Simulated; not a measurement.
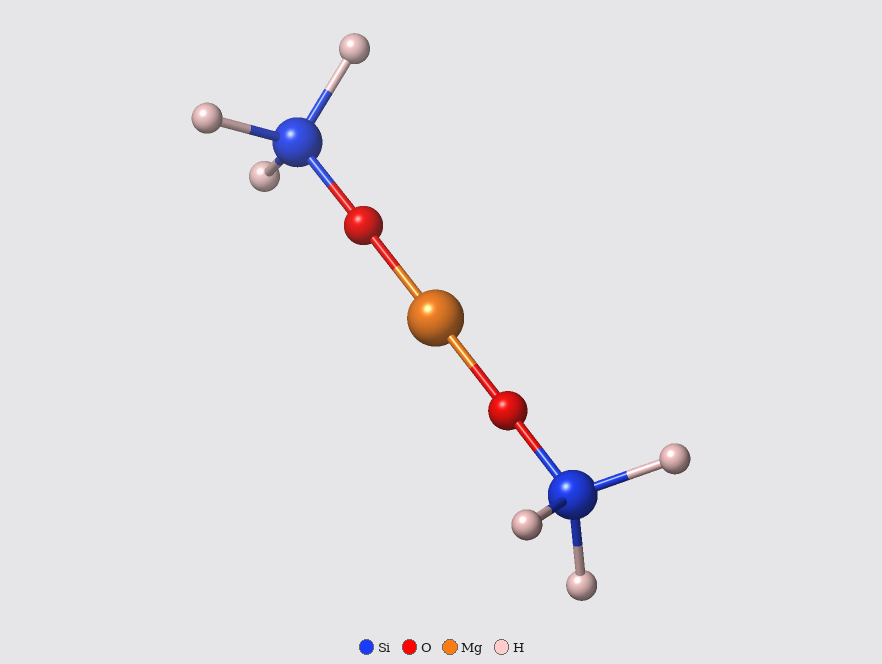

The structure as it stands in the input.

The calculation was set up as follows.

```yaml
crystal:
  periodic: [false, false, false]
  atoms:
    - {symbol: Si, position_ang: [-0.573580, 2.216760, 2.504910]}
    - {symbol: O, position_ang: [-0.294506, 1.156605, 1.321255]}
    - {symbol: Mg, position_ang: [0.010176, -0.010735, 0.007753]}
    - {symbol: O, position_ang: [0.314556, -1.177615, -1.306229]}
    - {symbol: Si, position_ang: [0.584697, -2.226121, -2.502268]}
    - {symbol: H, position_ang: [0.010534, 1.750618, 3.796246]}
    - {symbol: H, position_ang: [0.025296, 3.546744, 2.190845]}
    - {symbol: H, position_ang: [-2.036885, 2.417532, 2.716035]}
    - {symbol: H, position_ang: [1.378082, -3.396335, -2.025693]}
    - {symbol: H, position_ang: [-0.696012, -2.745820, -3.064280]}
    - {symbol: H, position_ang: [1.343141, -1.588834, -3.617975]}
basis:
  gaussian: {orbitals: "6-31G*"}
hamiltonian: {xc: {name: revPBE}}
md: {timestep: 1 fs, n_steps: 30, ensemble: nvt_nose_hoover, temperature: 1500, initial_velocities: maxwell_boltzmann, seed: 301}
```

Command:

```sh
dft run in.yaml --threads 4 --pin off --events-out ev --progress --plain --max-ram 10444MiB
```

What the program printed (its end):

```
mean field -25386.82659525 eV, -932.9486695664 hartree, gradient 9.0e-5 eV, S^2 0.000000; 0 other end points of the search recorded, 0 dependent functions left out
the calculation of the forces begins
reference -25386.82666643 eV, -932.9486721821 hartree; 31, 31 occupied and 68, 68 virtual orbitals, 1160 factors
md step    29: t =    29.00 fs  T =   622.8 K  F+E_penalty+E_count = -25386.82659525 eV  E_kin = 0.724557 eV  conserved = -25386.13599051 eV  (24 SCF iters)
these checks for a lower state are left out or cut short: starts, cluster_reference, orbital_swaps, neighbouring_geometries, increment
1160 factors; their error is unknown
mean field -25386.78771735 eV, -932.9472408299 hartree, gradient 8.6e-5 eV, S^2 0.000000; 0 other end points of the search recorded, 0 dependent functions left out
the calculation of the forces begins
reference -25386.78778861 eV, -932.9472434488 hartree; 31, 31 occupied and 68, 68 virtual orbitals, 1160 factors
1160 factors; their error is unknown
mean field -25386.78771735 eV, -932.9472408299 hartree, gradient 8.6e-5 eV, S^2 0.000000; 1 other end points of the search recorded, 0 dependent functions left out
the calculation of the forces begins
reference -25386.78778861 eV, -932.9472434488 hartree; 31, 31 occupied and 68, 68 virtual orbitals, 1160 factors
md step    30: t =    30.00 fs  T =   598.6 K  F+E_penalty+E_count = -25386.78771735 eV  E_kin = 0.696343 eV  conserved = -25386.12710570 eV  (26 SCF iters)
Total energy: -25386.78778861 eV, -932.9472434488 hartree
Atom 0 at    -0.667224     2.237421     2.617214 Å, force     6.597357     0.241185    -0.764103 eV/Å
Atom 1 at    -0.367243     1.251487     1.342226 Å, force     0.678641    -1.685286    -1.303590 eV/Å
Atom 2 at     0.293000     0.125592    -0.052750 Å, force    -0.960884    -0.501631     0.231775 eV/Å
Atom 3 at     0.126645    -1.377287    -1.267864 Å, force     0.818555     0.978973     0.638561 eV/Å
Atom 4 at     0.580824    -2.297637    -2.579704 Å, force    -2.644214    -0.046432     0.266154 eV/Å
Atom 5 at     0.242162     1.940813     3.910053 Å, force    -1.082896     0.072044    -0.814345 eV/Å
Atom 6 at    -0.091179     3.550714     2.099033 Å, force    -0.345354     0.244533     0.541439 eV/Å
Atom 7 at    -1.964764     2.300543     2.754163 Å, force    -5.174475     0.338587     1.181418 eV/Å
Atom 8 at     1.175533    -3.602109    -2.365661 Å, force     0.681522    -0.878083     0.673878 eV/Å
Atom 9 at    -0.737944    -2.725167    -3.293973 Å, force     0.599066     0.352833     0.153206 eV/Å
Atom 10 at     1.434916    -1.687868    -3.562847 Å, force     0.832683     0.883277    -0.804393 eV/Å
Dipole moment:     0.380879     0.247590     0.040444 e Å
```

Self-consistency was reached.

Cost: a run of the calculation behind this (11 atoms in its input) took 26 s of wall time on 4 threads of Arm Neoverse V2. The host was shared, and the program was a development build.
